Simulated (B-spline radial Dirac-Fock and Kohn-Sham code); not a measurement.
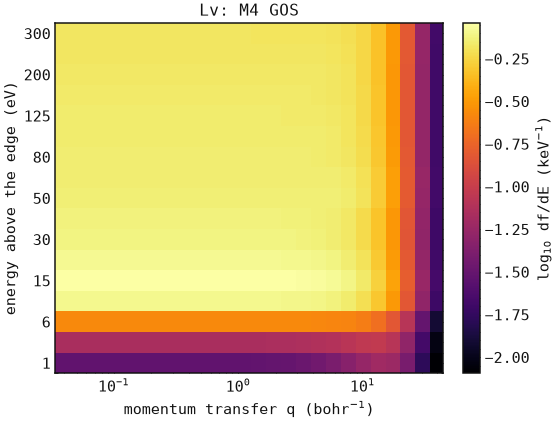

The generalised oscillator strength of one subshell against momentum transfer and energy above the edge (a Bethe surface; one row an energy, not to scale). It refers to neutral Lv, M4 (3d3/2) edge at 7357.6 eV (a computed orbital energy). The calculation used first Born approximation, a Dirac–Hartree–Slater potential with a Latter tail, continuum alone (no white lines) (a radial B-spline solver).

At 200 eV above the edge the optical limit (small q) is 0.675 keV⁻¹; the strength is flat at small q (the dipole region) and has dropped to half near q ≈ 17 bohr⁻¹. At 30 eV above the edge the optical limit is 0.770 keV⁻¹.
